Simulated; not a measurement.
# Magnetic state of 1 ML Fe on Au(111), fcc site, 1 substrate layers from several starts

Wanted: the moments of 1 ML Fe on Au(111), fcc site, 1 substrate layers and the energy of each order that was tried.

Program: an electronic-structure code. Level of theory: PBE; plane-wave spin-polarised DFT, collinear, PAW, relaxation of atoms; PAW set soft_1. Results are calculated unless marked as measured.

### Step 1. Starting point

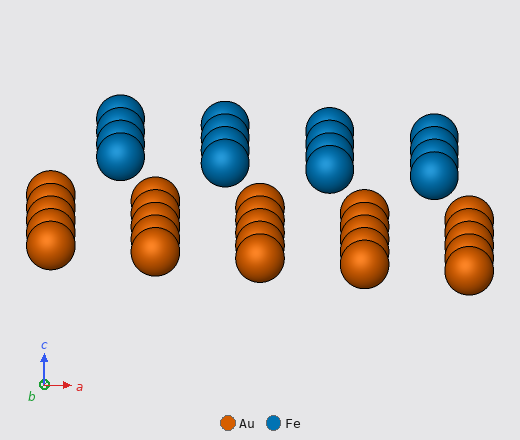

The starting structure, seen nearly edge on (gold orange, iron blue). 4×4×1 cells are drawn. Some periodic images of atoms are drawn too.

The cell holds 2 atoms: 1 Au and 1 Fe. Its edges and angles: a = 2.878 Å, b = 2.878 Å, c = 16.127 Å, α = 90.0°, β = 90.0°, γ = 120.0°. pseudomorphic film on the measured substrate lattice, hard-sphere layer spacings, unrelaxed, 14 A of vacuum. Vacuum lies along c.

### Step 2. Coarse relaxation

The atoms that the input leaves free are moved downhill until their forces fall under the threshold; the cell stays fixed.

input.yaml reads:

```yaml
crystal:
  lattice:
    - [2.877925, 0.0, 0.0]
    - [-1.438962, 2.492356, 0.0]
    - [0.0, 0.0, 16.126871]
  atoms:
    - { symbol: Au, position: [0.0, 0.0, 0.434058] }
    - { symbol: Fe, position: [0.666667, 0.333333, 0.565942], spin: 2.8 }
magnetization:
  spin_polarized: true
kpoints:
  mp_grid: { grid: [10, 10, 1] }
hamiltonian:
  xc: pbe
  pseudopotentials: { kind: paw, paw: { folder: soft_1 } }
scf:
  occupations: { method: fermi_dirac, width: 0.1 }
  lower_state_search: "off"
relax:
  adjacent_minimum: "off"
  f_tol: 0.05
  max_steps: 40
```

Run with:

```
dft run input.yaml --threads 4 --pin off --max-ram 8192MiB --backend cpu --events-out ev --progress --plain --runs-dir out
```

Numbers of over 12 decimals in the logs are rounded to 6 here.

Log:

```text
Warning: the atoms were moved onto the symmetric positions of the space group found under crystal.symmetry.tolerance 1.0e-5 (fractional; no operation is sought that the atoms, as they stand in a round, miss by more than twice it, and no atom is moved by as much as it), and the run uses the moved positions. Before a round's move an operation carried an atom to 1.44e-6 Å from where it should land, the largest such dist [...]
Engine: dft, aarch64-unknown-linux-gnu
Pseudopotentials: kind: paw
Pseudopotential: Au, paw, valence charge 19, recommended cutoff 420 eV (normal), soft_1/Au.paw
Pseudopotential: Fe, paw, valence charge 16, recommended cutoff 420 eV (normal), soft_1/Fe.paw
Functional definition: PBE
  parameter kappa = 0.804
  parameter beta = 0.066725
  exchange = pbe_x(kappa = kappa, mu = beta*pi^2/3)
  correlation = pbe_c(beta = beta)
Crystal: 2 atoms, lattice volume = 115.675 Å³
Basis set: ecut = 420 eV, 2249 PW (Γ), exchange–correlation on 40×40×216 points (8 copies of the dense FFT grid, shifted against one another)
Bands: 23, of which v1, the nominal top of the filled ones, is band 18 counted from 1 (17 counted from 0)
Symmetry: 6 space group operations
Space group: P3m1 (ITA 156), of the structure as read, at distance tolerance 4.9e-5 Å
Magnetic group: BNS 156.49 (UNI 1279), of the structure as read, at distance tolerance 4.9e-5 Å
k-points: 14 of 100 (time reversal used)
Non-local potential: Au, projectors of the file, l = 0: 3, l = 1: 2, l = 2: 2, l = 3: 1
Non-local potential: Fe, projectors of the file, l = 0: 3, l = 1: 2, l = 2: 3, l = 3: 1
PAW form: soft (Blöchl's): semilocal exchange-correlation on the pseudo side does not see the compensation charge
PAW one-centre angular grid: Au, 590 points (default); XC on 64 Gauss nodes
PAW one-centre angular grid: Fe, 590 points (default); XC on 64 Gauss nodes
Initial density: superposition of atomic densities (neutral atoms: chi_scale 0, normalization atom)
Starting moments: Σ|m| = 2.8 μB on 1 of 2 sites
Initial wavefunctions: pseudopotential atomic-orbital guess
Functional: x = pbe(κ = 0.804, μ = 0.219515), c = pbe(β = 0.066725)
SCF iter   1: F=—  HF=-17632.716525 eV  |F-HF|=—  |Δ(HF+E_count)|=         —  Δρ=1.14e-1 (↑4.60e-2 ↓1.14e-1)  dr2=7.65e1  dr2_m=1.56e0  M=1.960 μB ∫|m|=2.008 μB  β_m=0.30  ethr=3.10e-3  ⟨swp⟩=6.7  Hψ=3051  notcnv=0
preconditioner: auto → LDOS  [metal: Δε(μ)=0.012 eV  Ē_g=6.687 eV  σ=0.100 eV  W_gap=0.03  n_scr=10 (ndim 8)  ℏωp=15.0 eV  f_vac=0.635  D(μ)=4.29/eV (n_scr^D=30)]
spin=Collinear: LDOS preconditioning applied to the charge; magnetization (m = ρ↑ − ρ↓) channel mixes plain (no charge-response kernel on spin).
SCF iter   2: F=—  HF=-17631.508502 eV  |F-HF|=—  |Δ(HF+E_count)|=    1.21e0  Δρ=7.32e-2 (↑4.62e-2 ↓7.32e-2)  dr2=4.53e1  dr2_m=2.19e-1  M=2.176 μB ∫|m|=2.252 μB  β_m=0.30  ethr=3.10e-3  ⟨swp⟩=2.7  Hψ=1242  notcnv=0  defer=2
SCF iter   3: F=—  HF=-17630.147297 eV  |F-HF|=—  |Δ(HF+E_count)|=    1.36e0  Δρ=3.53e-2 (↑3.53e-2 ↓1.08e-2)  dr2=5.41e0  dr2_m=3.29e-1  M=2.731 μB ∫|m|=2.813 μB  β_m=1.00  ethr=3.10e-3  ⟨swp⟩=2.8  Hψ=1130  notcnv=0  defer=2
SCF iter   4: F=—  HF=-17629.853183 eV  |F-HF|=—  |Δ(HF+E_count)|=   2.94e-1  Δρ=1.67e-2 (↑1.67e-2 ↓7.43e-3)  dr2=7.89e-1  dr2_m=1.26e-1  M=2.848 μB ∫|m|=3.004 μB  β_m=1.00  ethr=3.10e-3  ⟨swp⟩=2.9  Hψ=1239  notcnv=0  defer=2
SCF iter   5: F=—  HF=-17629.838206 eV  |F-HF|=—  |Δ(HF+E_count)|=   1.50e-2  Δρ=7.78e-3 (↑7.78e-3 ↓5.00e-3)  dr2=6.33e-2  dr2_m=3.54e-2  M=2.952 μB ∫|m|=3.134 μB  β_m=1.00  ethr=2.26e-3  ⟨swp⟩=1.9  Hψ=832  notcnv=0  defer=2
SCF iter   6: F=—  HF=-17629.879657 eV  |F-HF|=—  |Δ(HF+E_count)|=   4.15e-2  Δρ=4.33e-3 (↑3.13e-3 ↓4.33e-3)  dr2=1.72e-2  dr2_m=1.19e-2  M=3.041 μB ∫|m|=3.218 μB  β_m=0.30  ethr=1.81e-4  ⟨swp⟩=2.3  Hψ=880  notcnv=0  defer=2
Mixer restart at iter 6: flushing history
spin-set hold released at iteration 6 (site moments contracting): the magnetisation degrees of freedom join the quasi-Newton model from the next iteration; the mixer history was flushed
SCF iter   7: F=—  HF=-17629.932393 eV  |F-HF|=—  |Δ(HF+E_count)|=   5.27e-2  Δρ=4.76e-3 (↑2.85e-3 ↓4.76e-3)  dr2=2.18e-2  dr2_m=1.37e-2  M=3.073 μB ∫|m|=3.250 μB  β_m=0.59  ethr=4.91e-5  ⟨swp⟩=1.5  Hψ=827  notcnv=0  defer=1
SCF iter   8: F=—  HF=-17629.991948 eV  |F-HF|=—  |Δ(HF+E_count)|=   5.96e-2  Δρ=2.87e-3 (↑1.00e-3 ↓2.87e-3)  dr2=2.76e-2  dr2_m=3.38e-3  M=3.171 μB ∫|m|=3.343 μB  β_m=0.82  ethr=4.91e-5  ⟨swp⟩=2.0  Hψ=1298  notcnv=0  defer=1
SCF iter   9: F=—  HF=-17629.991358 eV  |F-HF|=—  |Δ(HF+E_count)|=   5.90e-4  Δρ=1.36e-3 (↑1.36e-3 ↓8.76e-4)  dr2=6.30e-3  dr2_m=1.13e-4  M=3.160 μB ∫|m|=3.342 μB  β_m=0.70  ethr=4.91e-5  ⟨swp⟩=1.8  Hψ=761  notcnv=0
[...]
SCF iter  12: F=-17629.990750 eV  HF=-17629.990762 eV  |F-HF|=1.12e-5  |Δ(HF+E_count)|=   2.78e-6  Δρ=9.23e-5 (↑9.23e-5 ↓8.04e-5)  dr2=1.96e-5  dr2_m=5.86e-6  M=3.133 μB ∫|m|=3.324 μB  ethr=1.79e-7  ⟨swp⟩=4.9  Hψ=2147  notcnv=0
SCF 1 converged in 12 iterations: F = -17629.990750 eV  dr2 = 1.96e-5
[...]
relax step   1: F+E_penalty+E_count = -17629.99075036 eV  Δ(F+E_penalty+E_count) = +0.000e0 eV  max|allowed force component| = 1.566e-1 eV/Å  Δτ_max = 0.0000 Å  (12 SCF iters, dr2 threshold 6.25e-5 eV, accepted)
[...]
Starting moments: Σ|m| = 2.8 μB on 1 of 2 sites; this step starts from the density that it was given
[...]
spin=Collinear: LDOS preconditioning applied to the charge; magnetization (m = ρ↑ − ρ↓) channel mixes plain (no charge-response kernel on spin).
[...]
SCF 2 converged in 8 iterations: F = -17629.993684 eV  dr2 = 6.49e-8
relax step   2: F+E_penalty+E_count = -17629.99368444 eV  Δ(F+E_penalty+E_count) = -2.934e-3 eV  max|allowed force component| = 1.167e-2 eV/Å  Δτ_max = 0.0178 Å  (8 SCF iters, accepted)
SCF converged after 8 iterations
Magnetization: 3.1147 μB (19.0573 up, 15.9427 down)
Absolute magnetization: 3.3187 μB (∫|ρ↑−ρ↓|, with the PAW one-centre terms)
Spin contamination: 0.1446 ħ² per cell (⟨S²⟩ above its minimum at these occupations)
Per-site moments (μB) at R_I (Å): [(0.035516, 1.124939), (3.077301, 1.124939)]
Free energy (F): -17629.993684 eV
Harris-Foulkes:  -17629.993684 eV  (|F-HF|=5.19e-8)
Internal energy: -17629.895498 eV  (E = F + TS)
E sigma→0 (E₀):  -17629.944591 eV
Entropy (-TS):   -0.098186 eV (-49.093 meV/atom)
Fermi energy:    1.624971 eV
--- Per-component energies (eV) ---
  E_band       = -1054.587960
  E_kinetic    = 900.609382
  E_local      = -27871.272161  (includes V_loc(G=0)·N_el)
  E_nonlocal   = 392.819804
  E_hartree    = 13323.441629
  E_xc         = -321.546380
  E_vxc        = -397.522835  (∫ρ·V_xc dr)
  E_paw        = -11116.445341  (= ΣΔE_a)
  E_vpaw       = -726.092562  (= ΣTr[D̂ρ^β])
  E_aug_tail   = 0.000641  (compensation charges beyond the density's cutoff)
  E_ewald      = 7062.496927
  E_smearing   = -0.098186  (= −TS)
  E_closure    = 0.000000  (closes the sum)
  Σ components = -17629.993684   (vs F -17629.993684, Δ=0.00e0)
--- Forces (eV/Å), atoms counted from 1 ---
  atom   1  Au    -0.00000000     0.00000000    -0.01164447
  atom   2  Fe    -0.00000000     0.00000000     0.01170205
  max |Σ_I F_I| component: 5.76e-5 eV/Å
--- Relaxed structure (2 steps of the walk, 2 accepted, 0 SCFs on fresh bases) ---
  F+E_penalty+E_count = -17629.99368444 eV   max|allowed force component| = 1.167e-2 eV/Å
  atoms:
    - { symbol: Au, position: [-1.8732745424605347e-17, -1.781664096389161e-17, 0.432954] }
    - { symbol: Fe, position: [0.666667, 0.333333, 0.567046] }
```

The job ended after 3.8 s (4 threads of Arm Neoverse V2, shared host; peak memory 0.43 GiB).

Relaxation path:

```csv
step,energy less that of the first step (eV),largest force component (eV/Å)
1,0.0000,0.1566
2,-0.0029,0.0117
```

The run keeps the 6 symmetry operations that it works with, so distortions that break them were not tested.

The atoms that moved most (Å):

```csv
atom,dx,dy,dz,length
Au1,0.000,0.000,-0.018,0.018
Fe2,0.000,0.000,0.018,0.018
```

The relaxed structure:

```cif
data_structure
_symmetry_space_group_name_H-M 'P 1'
_symmetry_Int_Tables_number 1
_cell_length_a 2.8779
_cell_length_b 2.8779
_cell_length_c 16.1269
_cell_angle_alpha 90.000
_cell_angle_beta 90.000
_cell_angle_gamma 120.000
_cell_volume 115.68
loop_
_atom_site_label
_atom_site_type_symbol
_atom_site_fract_x
_atom_site_fract_y
_atom_site_fract_z
_atom_site_occupancy
Au1 Au 0.00000 0.00000 0.43295 1
Fe2 Fe 0.66667 0.33333 0.56705 1
```

The relaxation ends 1.5 meV an atom lower, with a largest force component of 0.012 eV/Å.

### Step 3. Relaxing the structure

The relaxation goes on from the geometry reached so far.

input.yaml, the sections that differ from step 2:

```yaml
crystal:
  lattice:
    - [2.87792491, -2.9e-07, 0.0]
    - [-1.4389622, 2.49235622, 0.0]
    - [0.0, 0.0, 16.126871]
  atoms:
    - { symbol: Au, position: [0.0, 0.0, 0.43295363] }
    - { symbol: Fe, position: [0.66666667, 0.33333333, 0.56704637], spin: 2.8 }
kpoints:
  mp_grid: { grid: [16, 16, 1] }
relax:
  adjacent_minimum: "off"
  f_tol: 0.01
  max_steps: 60
# magnetization, hamiltonian, scf: as in step 2
```

Log:

```text
[...]
Crystal: 2 atoms, lattice volume = 115.675 Å³
Basis set: ecut = 420 eV, 2249 PW (Γ), exchange–correlation on 40×40×216 points (8 copies of the dense FFT grid, shifted against one another)
Bands: 23, of which v1, the nominal top of the filled ones, is band 18 counted from 1 (17 counted from 0)
Symmetry: 6 space group operations
[...]
k-points: 30 of 256 (time reversal used)
[...]
Starting moments: Σ|m| = 2.8 μB on 1 of 2 sites
[...]
SCF iter   1: F=—  HF=-17632.675114 eV  |F-HF|=—  |Δ(HF+E_count)|=         —  Δρ=1.16e-1 (↑4.69e-2 ↓1.16e-1)  dr2=7.92e1  dr2_m=1.64e0  M=1.872 μB ∫|m|=1.929 μB  β_m=0.30  ethr=3.10e-3  ⟨swp⟩=7.0  Hψ=6753  notcnv=0
[...]
SCF iter  13: F=-17630.006289 eV  HF=-17630.006289 eV  |F-HF|=5.10e-7  |Δ(HF+E_count)|=   2.05e-6  Δρ=1.93e-5 (↑1.05e-5 ↓1.93e-5)  dr2=1.82e-6  dr2_m=1.23e-7  M=3.129 μB ∫|m|=3.322 μB  ethr=7.14e-9  ⟨swp⟩=3.6  Hψ=5288  notcnv=0
SCF 1 converged in 13 iterations: F = -17630.006289 eV  dr2 = 1.82e-6
[...]
relax step   1: F+E_penalty+E_count = -17630.00628896 eV  Δ(F+E_penalty+E_count) = +0.000e0 eV  max|allowed force component| = 9.066e-3 eV/Å  Δτ_max = 0.0000 Å  (13 SCF iters, dr2 threshold 2.50e-6 eV, accepted)
[...]
SCF 2 converged in 4 iterations: F = -17630.006290 eV  dr2 = 1.93e-8
relax step   2: F+E_penalty+E_count = -17630.00628995 eV  Δ(F+E_penalty+E_count) = -9.954e-7 eV  max|allowed force component| = 9.114e-3 eV/Å  Δτ_max = 0.0000 Å  (4 SCF iters, accepted)
SCF converged after 4 iterations
Magnetization: 3.1289 μB (19.0645 up, 15.9355 down)
Absolute magnetization: 3.3229 μB (∫|ρ↑−ρ↓|, with the PAW one-centre terms)
[...]
Per-site moments (μB) at R_I (Å): [(0.043492, 1.124939), (3.083697, 1.124939)]
Free energy (F): -17630.006290 eV
[...]
Internal energy: -17629.912456 eV  (E = F + TS)
E sigma→0 (E₀):  -17629.959373 eV
Entropy (-TS):   -0.093834 eV (-46.917 meV/atom)
Fermi energy:    1.628559 eV
[...]
--- Forces (eV/Å), atoms counted from 1 ---
  atom   1  Au     0.00000000     0.00000000     0.00909847
  atom   2  Fe     0.00000000     0.00000000    -0.00912969
  max |Σ_I F_I| component: 3.12e-5 eV/Å
--- Relaxed structure (2 steps of the walk, 2 accepted, 0 SCFs on fresh bases) ---
  F+E_penalty+E_count = -17630.00628995 eV   max|allowed force component| = 9.114e-3 eV/Å
  atoms:
[...]
- { symbol: Fe, position: [0.666667, 0.333333, 0.56704637] }
```

The job ended after 5.7 s (4 threads; peak memory 0.51 GiB).

No atom moved by 0.005 Å in the relaxation.

### Step 4. Order 1, typed as ferro +

The first start has every moment pointing the same way.

Changes to input.yaml since step 3:

```diff
@@ -18,5 +18,6 @@
   lower_state_search: "off"
-relax:
-  adjacent_minimum: "off"
-  f_tol: 0.01
-  max_steps: 60
+checkpoint:
+  write: ground.run
+  compress: false
+  write_wavefunctions: false
+  write_every: 100000
```

Log:

```text
[...]
Crystal: 2 atoms, lattice volume = 115.675 Å³
Basis set: ecut = 420 eV, 2249 PW (Γ)
Bands: 23, of which v1, the nominal top of the filled ones, is band 18 counted from 1 (17 counted from 0)
Symmetry: 6 space group operations
[...]
k-points: 30 of 256 (time reversal used)
[...]
Starting moments: Σ|m| = 2.8 μB on 1 of 2 sites
[...]
SCF iter   1: F=—  HF=-17632.675119 eV  |F-HF|=—  |Δ(HF+E_count)|=         —  Δρ=1.16e-1 (↑4.69e-2 ↓1.16e-1)  dr2=7.92e1  dr2_m=1.64e0  M=1.872 μB ∫|m|=1.929 μB  β_m=0.30  ethr=3.10e-3  ⟨swp⟩=7.0  Hψ=6754  notcnv=0
[...]
SCF iter  15: F=-17630.006294 eV  HF=-17630.006294 eV  |F-HF|=8.73e-10  |Δ(HF+E_count)|=   3.08e-8  Δρ=2.25e-6 (↑1.44e-6 ↓2.25e-6)  dr2=1.10e-8  dr2_m=1.83e-9  M=3.129 μB ∫|m|=3.322 μB  ethr=2.86e-10  ⟨swp⟩=1.7  Hψ=3853  notcnv=0
SCF 1 converged in 15 iterations: F = -17630.006294 eV  dr2 = 1.10e-8
[...]
SCF converged after 15 iterations
Magnetization: 3.1289 μB (19.0644 up, 15.9356 down)
Absolute magnetization: 3.3229 μB (∫|ρ↑−ρ↓|, with the PAW one-centre terms)
[...]
Per-site moments (μB) at R_I (Å): [(0.043491, 1.124939), (3.083686, 1.124939)]
Free energy (F): -17630.006294 eV
[...]
Internal energy: -17629.912463 eV  (E = F + TS)
E sigma→0 (E₀):  -17629.959378 eV
Entropy (-TS):   -0.093831 eV (-46.916 meV/atom)
Fermi energy:    1.628508 eV
[...]
```

It took 4.4 s on 4 threads; peak memory 0.48 GiB.

Site moment by atom:

```csv
atom,site moment (μB)
Au1,0.04
Fe2,3.08
```

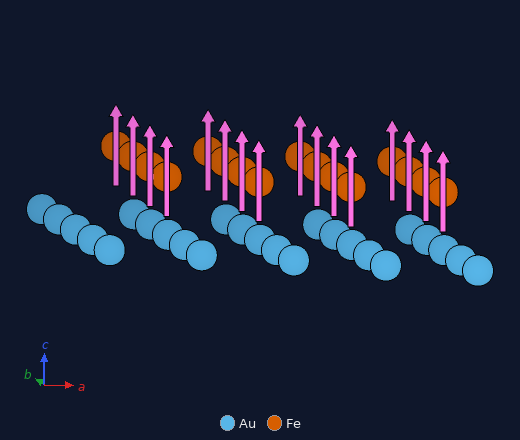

Site moment as arrows, the longest 3.08 μB. Up and down stand for the sign. Arrows give size and sign along the axis of quantisation, drawn up and down the page. 4×4×1 cells are drawn. Some periodic images of atoms are drawn too.

The run ends ferromagnetic, with moments up to 3.08 μB.

### Step 5. Order 2, typed as antiferro q=(0,1/2,0) +−

Wavevectors q are in fractions of the reciprocal vectors of the first cell as typed.

Now an order with opposed moments, at the same cutoff and smearing.

The cell is doubled to 4 atoms to hold this order.

input.yaml, the sections that differ from step 4:

```yaml
crystal:
  lattice:
    - [2.87792491, -2.9e-07, 0.0]
    - [-2.8779244, 4.98471244, 0.0]
    - [0.0, 0.0, 16.126871]
  atoms:
    - { symbol: Au, position: [0.0, 0.0, 0.43295363] }
    - { symbol: Au, position: [0.0, 0.5, 0.43295363] }
    - { symbol: Fe, position: [0.66666667, 0.166666665, 0.56704637], spin: 2.8 }
    - { symbol: Fe, position: [0.66666667, 0.666666665, 0.56704637], spin: -2.8 }
kpoints:
  mp_grid: { grid: [16, 8, 1] }
# magnetization, hamiltonian, scf, checkpoint: as in step 4
```

Log:

```text
[...]
Crystal: 4 atoms, lattice volume = 231.350 Å³
Basis set: ecut = 420 eV, 4525 PW (Γ)
Bands: 46, of which v1, the nominal top of the filled ones, is band 35 counted from 1 (34 counted from 0)
Symmetry: 2 space group operations
[...]
k-points: 41 of 128 (time reversal used)
[...]
Starting moments: Σ|m| = 5.6 μB on 2 of 4 sites
Starting magnetic order: antiferromagnet; a translation exchanges its spin sublattices: spin-degenerate at every k-point
[...]
SCF iter   1: F=—  HF=-35265.146605 eV  |F-HF|=—  |Δ(HF+E_count)|=         —  Δρ=9.40e-2 (↑9.40e-2 ↓9.40e-2)  dr2=1.74e2  dr2_m=3.95e0  M=0.000 μB ∫|m|=3.344 μB  β_m=0.30  ethr=3.10e-3  ⟨swp⟩=8.0  Hψ=8314  notcnv=0  defer=28
[...]
SCF iter  21: F=-35259.753265 eV  HF=-35259.753265 eV  |F-HF|=5.11e-8  |Δ(HF+E_count)|=   2.05e-7  Δρ=3.78e-6 (↑3.78e-6 ↓3.78e-6)  dr2=7.75e-8  dr2_m=9.04e-9  M=0.000 μB ∫|m|=6.651 μB  ethr=1.43e-10  ⟨swp⟩=3.0  Hψ=4514  notcnv=0
SCF 1 converged in 21 iterations: F = -35259.753265 eV  dr2 = 7.75e-8
[...]
SCF converged after 21 iterations
Magnetization: 0.0000 μB (35.0000 up, 35.0000 down)
Absolute magnetization: 6.6538 μB (∫|ρ↑−ρ↓|, with the PAW one-centre terms)
[...]
Per-site moments (μB) at R_I (Å): [(0.019079, 1.124939), (-0.019079, 1.124939), (3.083039, 1.124939), (-3.083039, 1.124939)]
Free energy (F): -35259.753265 eV
[...]
Internal energy: -35259.541294 eV  (E = F + TS)
E sigma→0 (E₀):  -35259.647279 eV
Entropy (-TS):   -0.211971 eV (-52.993 meV/atom)
Fermi energy:    1.651402 eV
[...]
```

Wall time 12 s (4 threads); peak memory 0.82 GiB; 48 s of CPU time.

Site moment by atom:

```csv
atom,site moment (μB)
Au1,0.02
Au2,-0.02
Fe3,3.08
Fe4,-3.08
```

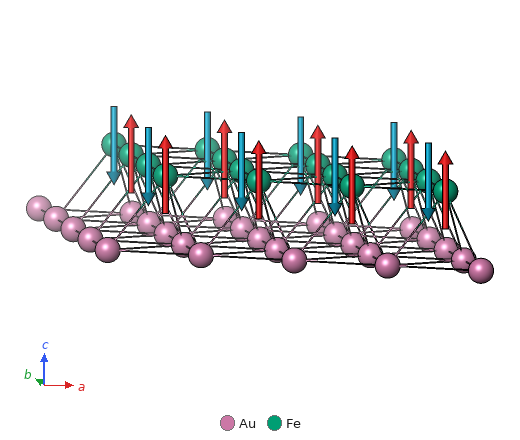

Site moment as arrows, the longest 3.08 μB. Up and down stand for the sign. Arrows give size and sign along the axis of quantisation, drawn up and down the page. The two directions have two colours. 4×2×1 cells are drawn. Some periodic images of atoms are drawn too.

The run ends antiferromagnetic, with moments up to 3.08 μB, 64.8 meV an atom above the first run in free energy.

### Step 6. Energies of the orders

Lowest of the starts tried; no proof of the ground state. Ranking, by row:

```csv
typed order,final state,order kept,energy over the lowest (meV an atom),energy (meV a magnetic atom),largest moment (μB),net moment (μB a cell),atoms
ferro +,ferromagnetic,yes,0,0,3.084,3.129,2
"antiferro q=(0,1/2,0) +-",antiferromagnetic,yes,64.83,129.7,3.083,0,4
```

### Step 7. Summary of results

```json
{
 "lowest state found": "ferromagnetic (typed ferro +)",
 "largest site moment in that state": "3.08 μB",
 "net moment a cell in that state": "3.13 μB",
 "next state": "antiferromagnetic, 130 meV a magnetic atom higher"
}
```

Of the runs that finished, the ferromagnetic state from the start «ferro +» lies lowest, with moments up to 3.08 μB, 130 meV a magnetic atom below the next, an antiferromagnetic state. The moments on Fe change by no more than 1 % between the orders, so they keep their size.

**Limits.** Only free energies at a smearing of 0.1 eV are compared; with states at the Fermi level the differences shift at zero width. Only 2 distinct end states were reached, which is no proof of the ground state: further patterns and wavevectors are not in the ranking. The program's own search for lower states was off in the run that this rests on.

[Logs and program files are shortened in this print: banners, set-up blocks, solver, clock and traceback lines can be left out without a mark of their own.]

[Logs are printed without paths, hosts, clocks, repeated set-up lines and the standing remarks that a program may print on its own settings, such as how far it seeks lower states.]

[Hosts, paths, dates, database ids (printed as entryN), source tags and the programs' standing remarks are cut or masked in the printed files.]

[Where a cell is said to come from a database of computed structures, the database is the Materials Project.]
